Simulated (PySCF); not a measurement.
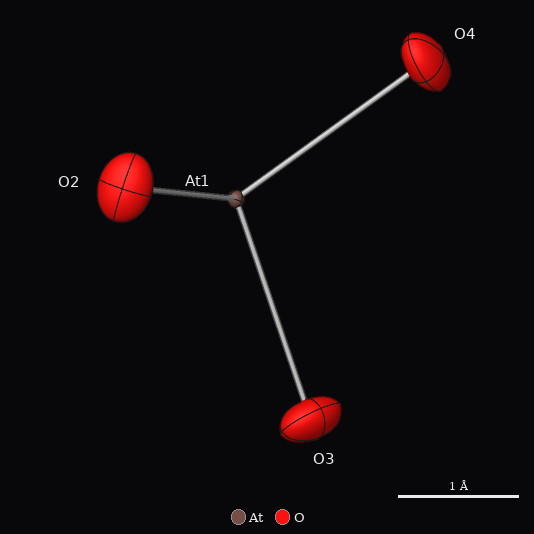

Displacement ellipsoids at the 50 % level, enlarged 3 times, from the internal vibrations of the free molecule (harmonic, no overall translation or rotation; no half-axis is drawn under 0.075 Å). State: charge −1, singlet. Vibrations computed with RKS-based PBE0, At def2-SVPD with ECP60, O def2-SVPD; scalar-relativistic core potentials; density fitting (PySCF 2.14.0). Temperature: 200 K.

List U_eq and the three principal root-mean-square amplitudes for each kind of atom.

```
      atom  U_eq (Å²)   rms amplitudes (Å)
       At1    0.00005  0.006, 0.006, 0.009
O2, O3, O4     0.0026  0.037, 0.050, 0.064
```

Run time: the PySCF run behind this (4 atoms in its input) took 18 s of wall time on 4 threads (processor not recorded).
